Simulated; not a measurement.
**Band-structure calculation, with input and output: Mg₂NiSe₃ (part 1 of 2)**

System: Mg₂NiSe₃ (R-3c, 12 atoms in the cell).
Method: DFT PBE, scalar-relativistic, plane waves, PAW, spin-polarised.

The structure was made by a generator, so it may or may not be a known phase. Figures and captions count atoms from 1; the log counts them from 0 in places.

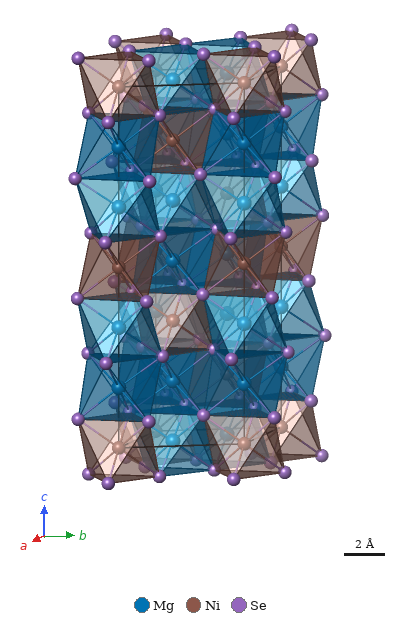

*The structure as given in the input (polyhedral view of the cell 3 times as large as that of the calculation, set on its symmetry axes, seen slightly off an axis; polyhedra are completed across the faces of the cell). An atom can appear more than once, as a periodic image.*

**Key numbers**

```tsv
quantity	value
outcome	converged
space group (tolerance 0.01 Å)	R-3c (167)
electrons treated	172
free energy	−52198.3493 eV
Fermi energy	9.378 eV
gap on the k-point mesh	none (metallic)
net moment of the cell	2.44 μB
integrated absolute moment	2.48 μB
pressure	0.03 GPa
largest force (length of the vector)	0.004 eV/Å
hardware	1 thread of Arm Neoverse V2, 24 GiB of memory available, shared host
wall time	8 min
peak memory	1.8 GiB
```

**Remarks**

The program warns: the state was not tested for a lower one. A lower state was found for this cell.

**Input file**
```yaml
crystal:
  lattice:
    - [3.2886642435, 1.8987111863, 6.1940428839]
    - [-3.2886642435, 1.8987111863, 6.1940428839]
    - [0.0, -3.7974223725, 6.1940428839]
  atoms:
    - { symbol: Mg, position: [0.1668673708, 0.1668673708, 0.1668673708] }
    - { symbol: Mg, position: [0.8331326292, 0.8331326292, 0.8331326292] }
    - { symbol: Mg, position: [0.3331326292, 0.3331326292, 0.3331326292] }
    - { symbol: Mg, position: [0.6668673708, 0.6668673708, 0.6668673708] }
    - { symbol: Ni, position: [0.5, 0.5, 0.5], spin: 0.97 }
    - { symbol: Ni, position: [0.0, 0.0, 0.0], spin: 0.97 }
    - { symbol: Se, position: [0.25, 0.5972190994, 0.9027809006] }
    - { symbol: Se, position: [0.9027809006, 0.25, 0.5972190994] }
    - { symbol: Se, position: [0.5972190994, 0.9027809006, 0.25] }
    - { symbol: Se, position: [0.75, 0.4027809006, 0.0972190994] }
    - { symbol: Se, position: [0.4027809006, 0.0972190994, 0.75] }
    - { symbol: Se, position: [0.0972190994, 0.75, 0.4027809006] }
basis:
  ecutwfc: 420
kpoints:
  mp_grid: { grid: [6, 6, 6] }
  band_path:
    path:
      - [[0.0, 0.0, 0.0], [0.5, 0.5, 0.5], [0.77068953, 0.22931047, 0.5]]
      - [[0.5, -0.22931047, 0.22931047], [0.5, 0.0, 0.0], [0.0, 0.0, 0.0], [0.36465524, -0.36465524, 0.0]]
      - [[0.63534476, 0.0, 0.36465524], [0.5, 0.0, 0.5], [0.0, 0.0, 0.0]]
    npoints: 10
hamiltonian:
  xc: pbe
scf:
  occupations: { method: gaussian, width: 0.1 }
  n_extra_bands: 30
output:
  forces: true
  stress: true
  eigenvalues: true
  populations: true
  dos: { projected: true, de: 0.02, nscf_kmesh: { grid: [8, 8, 8] } }
  bader: false
  write_density: true
  write_potential: true
  elf: true
  volumetric_format: npy
magnetization:
  spin_polarized: true
checkpoint:
  read: start.run
  write: ck
  compress: false
  write_wavefunctions: false
  write_every: 100000
```

Run as:
```bash
dft run input.yaml --threads 1 --pin off --max-ram 2560MiB --backend cpu --events-out ev --progress --plain --runs-dir out
```

**Log**
```
Warning: checkpoint.read: spin seed differs: saved ccf6dab50024…, current 5921c8e40e77…; the loaded state replaces the seed-built initial guess (but the starting_ns of a DFT+U solve that opens without the state's occupation matrices), so the run may converge into the producing seed's basin, or, where the symmetry group that follows from this deck's starting moments and starting_ns does not hold the saved magnetisation, lose that magnetisation at its first build. Where atoms have moved since the state was saved, this difference can also decide whether moments are moved with them. A self-consistent run of this deck without the state starts from its starting moments and, under a DFT+U term, its starting_ns
scf.n_extra_bands = 30 over 86 filled bands (N_el = 172.0): the run solves 116 bands
Engine: dft, aarch64-unknown-linux-gnu
Pseudopotentials: kind: paw
Pseudopotential: Mg, paw, valence charge 10, recommended cutoff 420 eV (normal), Mg.paw
Pseudopotential: Ni, paw, valence charge 18, recommended cutoff 420 eV (normal), Ni.paw
Pseudopotential: Se, paw, valence charge 16, recommended cutoff 420 eV (normal), Se.paw
Functional definition: PBE
  parameter kappa = 0.804
  parameter beta = 0.06672455060314922
  exchange = pbe_x(kappa = kappa, mu = beta*pi^2/3)
  correlation = pbe_c(beta = beta)
Crystal: 12 atoms, lattice volume = 232.062 Å³
Basis set: ecut = 420 eV, 4497 PW (Γ), exchange–correlation on 100×100×100 points (8 copies of the dense FFT grid, shifted against one another)
Bands: 116, of which v1, the nominal top of the filled ones, is band 86 counted from 1 (85 counted from 0)
Symmetry: 12 space group operations
Space group: R-3c (ITA 167), of the structure as read, at distance tolerance 6.1e-5 Å
Magnetic group: BNS 167.103 (UNI 1333), of the structure as read, at distance tolerance 6.1e-5 Å
k-points: 32 of 216
Non-local potential: Mg, projectors of the file, l = 0: 3, l = 1: 2, l = 2: 1
Non-local potential: Ni, projectors of the file, l = 0: 3, l = 1: 2, l = 2: 3, l = 3: 1
Non-local potential: Se, projectors of the file, l = 0: 2, l = 1: 2, l = 2: 3, l = 3: 1
PAW form: soft (Blöchl's): semilocal exchange-correlation on the pseudo side does not see the compensation charge
PAW one-centre angular grid: Mg, 110 points (default); XC on 64 Gauss nodes
PAW one-centre angular grid: Ni, 590 points (default); XC on 64 Gauss nodes
PAW one-centre angular grid: Se, 590 points (default); XC on 64 Gauss nodes
Initial density: read from a saved state, or passed on in memory by an earlier SCF of this step, an earlier step, the calling program or the single point that the run made first
Stability of the state it starts from, as read at its close in the collinear treatment: not read negative (Ritz values of 1 − χ₀K, real part plus size of imaginary part, from -0.063 to 0.19, by its mixing steps under the symmetry group of the SCF that read it); its run was given moments
Starting moments: Σ|m| = 1.94 μB on 2 of 12 sites; this step starts from the density that it was given
Initial wavefunctions: pseudopotential atomic-orbital guess
Functional: x = pbe(κ = 0.804, μ = 0.2195149727645171), c = pbe(β = 0.06672455060314922)
iter 1 solved again at ethr=5.99e-8 eV; its pass at ethr=3.10e-3 eV (dr2=1.03e-4 eV) is discarded
SCF iter   1: F=—  HF=-52198.349386 eV  |F-HF|=—  |Δ(HF+E_count)|=         —  Δρ=4.41e-7 (↑3.09e-7 ↓4.41e-7)  dr2=7.09e-10  dr2_m=1.75e-10  M=2.441 μB ∫|m|=2.504 μB  β_m=0.30  ethr=5.99e-8  ⟨swp⟩=4.3  Hψ=49570  notcnv=0
eigensolver tolerance schedule: the retry pair's looser diagonalisation over-reported the residual by 145170.34 of it (diagonalisation noise at an unbounded share of the residual, at the tolerance the schedule requests for it); recorded, not acted on — ethr = c·dr2/N_el stays at c = 1.0e-1
preconditioner: auto → Kerker (q_TF=auto, 2.595 Å⁻¹)  [metal: Δε(μ)=0.012 eV  Ē_g=10.977 eV  σ=0.100 eV  W_gap=0.07  n_scr=64 (ndim 8)  ℏωp=19.5 eV  f_vac=0.010  D(μ)=6.00/eV (n_scr^D=34)]
spin=Collinear: Kerker preconditioning applied to the charge; magnetization (m = ρ↑ − ρ↓) channel mixes plain (no charge-response kernel on spin).
SCF iter   2: F=—  HF=-52198.349311 eV  |F-HF|=—  |Δ(HF+E_count)|=   7.50e-5  Δρ=1.59e-7 (↑5.91e-8 ↓1.59e-7)  dr2=7.62e-11  dr2_m=8.36e-12  M=2.441 μB ∫|m|=2.504 μB  β_m=0.27  ethr=1.00e-12  ⟨swp⟩=12.6  Hψ=52430  notcnv=0
SCF iter   3: F=-52198.349311 eV  HF=-52198.349311 eV  |F-HF|=2.91e-11  |Δ(HF+E_count)|=    0.00e0  Δρ=4.76e-8 (↑4.52e-8 ↓4.76e-8)  dr2=1.04e-11  dr2_m=2.99e-13  M=2.441 μB ∫|m|=2.504 μB  ethr=1.00e-12  ⟨swp⟩=4.0  Hψ=26689  notcnv=0
SCF 1 converged in 3 iterations: F = -52198.349311 eV  dr2 = 1.04e-11
  greatest PAW one-centre occupation: 1.002 electrons in one spin orbital (limit 2), on the Ni atom at site 5 (counted from 0), in its partial waves of l = 1
WARN: this result may not be the lowest state: it starts from a saved state, and a run that led to that state saw a lower one. See that run's warnings
NSCF: frozen V_eff on 73 k-points
NSCF: frozen V_eff on 65 k-points
SCF converged after 3 iterations
Magnetization: 2.4409 μB (87.2205 up, 84.7795 down)
Absolute magnetization: 2.4793 μB (∫|ρ↑−ρ↓|, with the PAW one-centre terms)
Spin contamination: 0.0379 ħ² per cell (⟨S²⟩ above its minimum at these occupations)
Per-site moments (μB) at R_I (Å): [(0.006691727960704129, 1.0932696111379347), (0.006691727960704281, 1.0932696111379352), (0.006691727960703882, 1.093269611137935), (0.006691727960704276, 1.093269611137935), (0.8823118884062862, 1.0923693092624802), (0.8823118884062867, 1.09236930926248), (0.07141806058474212, 1.0923693092624802), (0.07141806058474214, 1.0923693092624802), (0.0714180605847426, 1.09236930926248), (0.07141806058474219, 1.09236930926248), (0.07141806058474241, 1.0923693092624802), (0.07141806058474244, 1.0923693092624802)]
Free energy (F): -52198.349311 eV
Harris-Foulkes:  -52198.349311 eV  (|F-HF|=2.91e-11)
Internal energy: -52198.319330 eV  (E = F + TS)
E sigma→0 (E₀):  -52198.334321 eV
Entropy (-TS):   -0.029981 eV (-2.498 meV/atom)
Fermi energy:    9.377899 eV
--- Per-component energies (eV) ---
  E_band       = -4313.732797
  E_kinetic    = 1584.116523
  E_local      = -28870.736303  (includes V_loc(G=0)·N_el)
  E_nonlocal   = -1905.684923
  E_hartree    = 12855.799687
  E_xc         = -911.874463
  E_vxc        = -958.942200  (∫ρ·V_xc dr)
  E_paw        = -15911.056342  (= ΣΔE_a)
  E_vpaw       = 125.917476  (= ΣTr[D̂ρ^β])
  E_aug_tail   = -0.002468  (compensation charges beyond the density's cutoff)
  E_ewald      = -19038.881041
  E_smearing   = -0.029981  (= −TS)
  E_closure    = 0.000000  (closes the sum)
  Σ components = -52198.349311   (vs F -52198.349311, Δ=0.00e0)
--- Forces (eV/Å), atoms counted from 1 ---
  atom   1  Mg    -0.00000000     0.00000000     0.00431362
  atom   2  Mg     0.00000000    -0.00000000    -0.00431362
  atom   3  Mg    -0.00000000    -0.00000000    -0.00431362
  atom   4  Mg     0.00000000     0.00000000     0.00431362
  atom   5  Ni     0.00000000     0.00000000     0.00000000
  atom   6  Ni    -0.00000000    -0.00000000     0.00000000
  atom   7  Se     0.00096348    -0.00166880     0.00000000
  atom   8  Se     0.00096348     0.00166880    -0.00000000
  atom   9  Se    -0.00192697     0.00000000     0.00000000
  atom  10  Se    -0.00096348     0.00166880    -0.00000000
  atom  11  Se     0.00192697     0.00000000     0.00000000
  atom  12  Se    -0.00096348    -0.00166880     0.00000000
  max |Σ_I F_I| component: 4.66e-18 eV/Å
--- Stress (GPa, compression-positive) ---
        0.043786      -0.000000      -0.000000
       -0.000000       0.043786      -0.000000
        0.000000      -0.000000      -0.002146
  P = ⅓ Tr σ = 0.0285 GPa (0.285 kbar)
--- Band table (eV; the first three rows and the last of 64) ---
  k-point 0 ↑: bands = ["-94.1535", "-94.1535", "-66.5148", "-66.5147", "-66.5141", "-66.5140", "-54.5860", "-54.5860", "-54.5412", "-54.5412", "-54.5412", "-54.5412", "-37.9034", "-37.9034", "-37.9034", "-37.9033", "-37.9033", "-37.9032", "-37.8938", "-37.8938", "-37.8938", "-37.8936", "-37.8936", "-37.8936", "-37.8723", "-37.8720", "-37.8720", "-37.8720", "-37.8717", "-37.8717", "-37.8316", "-37.8316", "-37.8315", "-37.8315", "-37.8314", "-37.8314", "-37.8287", "-37.8287", "-37.8287", "-37.8285", "-37.8285", "-37.8285", "-33.2735", "-33.2729", "-33.2717", "-33.2717", "-33.2704", "-33.2704", "-33.2700", "-33.2700", "-33.2689", "-33.2689", "-33.2612", "-33.2608", "-4.5511", "-3.3443", "-3.0714", "-3.0714", "-3.0669", "-3.0669", "3.4959", "4.0236", "4.5695", "4.7449", "4.7449", "5.0531", "5.0531", "5.0818", "5.3439", "5.9222", "5.9222", "6.9821", "6.9821", "7.5216", "7.5216", "7.5412", "7.5629", "7.5629", "7.8076", "7.8076", "7.8805", "8.5360", "8.5360", "8.6418", "8.6418", "8.7209", "9.7640", "9.7640", "11.3317", "12.4329", "12.5951", "12.8881", "14.0021", "14.0021", "14.1024", "14.1024", "15.3147", "15.5167", "15.8764", "15.8764", "15.9557", "16.6757", "17.1347", "17.1347", "17.1411", "17.6798", "17.7237", "17.8260", "17.8260", "17.8960", "17.8960", "18.2609", "18.2609", "18.9996", "19.1418", "19.1418"]
```
